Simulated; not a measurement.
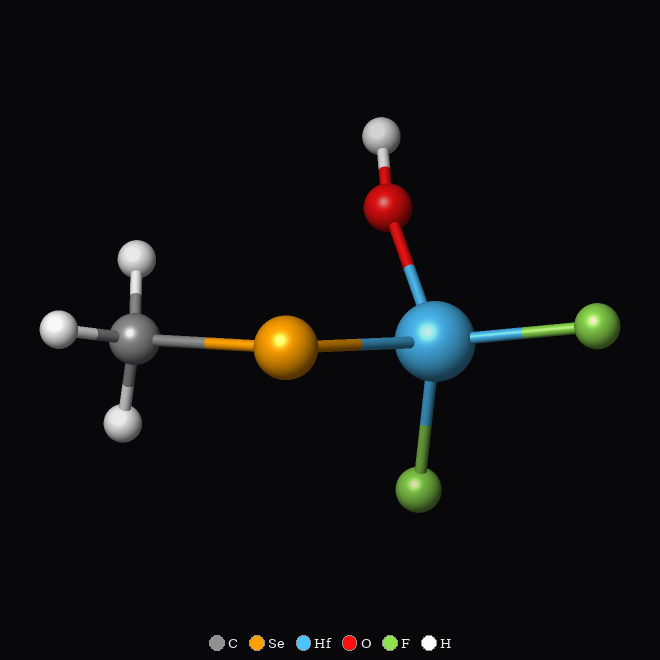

The picture shows the input geometry.

Input file:

```yaml
crystal:
  periodic: [false, false, false]
  atoms:
    - {symbol: C, position_ang: [-0.120075, -1.412235, 1.270261]}
    - {symbol: Se, position_ang: [-1.450881, -1.095847, -0.151174]}
    - {symbol: Hf, position_ang: [-0.448242, 1.142381, -0.934782]}
    - {symbol: O, position_ang: [1.419277, 0.888017, -1.198946]}
    - {symbol: F, position_ang: [-1.368977, 1.663410, -2.515046]}
    - {symbol: F, position_ang: [-0.680936, 2.444858, 0.438368]}
    - {symbol: H, position_ang: [0.889092, -1.374356, 0.865410]}
    - {symbol: H, position_ang: [-0.318255, -2.410428, 1.655361]}
    - {symbol: H, position_ang: [-0.241779, -0.685932, 2.070847]}
    - {symbol: H, position_ang: [2.320777, 0.840143, -1.500298]}
basis:
  gaussian: {orbitals: def2-SVP}
hamiltonian: {xc: {name: PBE}}
md: {timestep: 1 fs, n_steps: 50, ensemble: nve, temperature: 1500, initial_velocities: maxwell_boltzmann, seed: 109}
```

Command:

```sh
dft run in.yaml --threads 2 --pin off --events-out ev --progress --plain --max-ram 22528MiB --backend cpu
```

Output (its end):

```
mean field -75213.29822274 eV, -2764.0377282810 hartree, gradient 1.0e-5 eV, S^2 0.000000; 0 other end points of the search recorded, 0 dependent functions left out
the calculation of the forces begins
reference -75213.29829317 eV, -2764.0377308694 hartree; 41, 41 occupied and 99, 99 virtual orbitals, 1489 factors
1489 factors; their error is unknown
mean field -75213.29822274 eV, -2764.0377282810 hartree, gradient 1.2e-5 eV, S^2 0.000000; 1 other end points of the search recorded, 0 dependent functions left out
the calculation of the forces begins
reference -75213.29829317 eV, -2764.0377308694 hartree; 41, 41 occupied and 99, 99 virtual orbitals, 1489 factors
md step    50: t =    50.00 fs  T =   395.6 K  F+E_penalty+E_count = -75213.29822274 eV  E_kin = 0.409080 eV  conserved = -75212.88914301 eV  (55 SCF iters)
Total energy: -75213.29829317 eV, -2764.0377308694 hartree
Atom 0 at    -0.140318    -1.688691     1.583486 Å, force    -3.578635    -1.055347    -1.143983 eV/Å
Atom 1 at    -1.375351    -1.142604    -0.098897 Å, force     0.505114     0.193996     0.323959 eV/Å
Atom 2 at    -0.559160     1.203215    -0.963939 Å, force     0.276282    -0.793286    -0.312417 eV/Å
Atom 3 at     1.320011     0.976265    -1.191334 Å, force     2.308408    -1.508373    -3.100454 eV/Å
Atom 4 at    -0.916885     1.664988    -2.836112 Å, force    -0.433826     0.049563     0.543434 eV/Å
Atom 5 at    -0.247578     2.228391     0.611453 Å, force    -0.432139     0.695815     0.369120 eV/Å
Atom 6 at     0.885583    -1.545736     1.274375 Å, force     0.719590     0.085729     0.120349 eV/Å
Atom 7 at    -0.568281    -2.792578     1.491029 Å, force     1.324018     1.885601     0.842993 eV/Å
Atom 8 at    -0.599699    -1.073325     2.422778 Å, force     0.867619    -0.734794    -0.607335 eV/Å
Atom 9 at     1.783187     0.615935    -2.093748 Å, force    -1.556429     1.181095     2.964333 eV/Å
Dipole moment:     0.095855    -0.130879    -0.011136 e Å
```

Self-consistency was reached.

Time and hardware: the run behind this (10 atoms in its input) needed 2.3 min (wall time) on 2 threads of AMD EPYC 7R13. The host was shared, and the program was a development build.
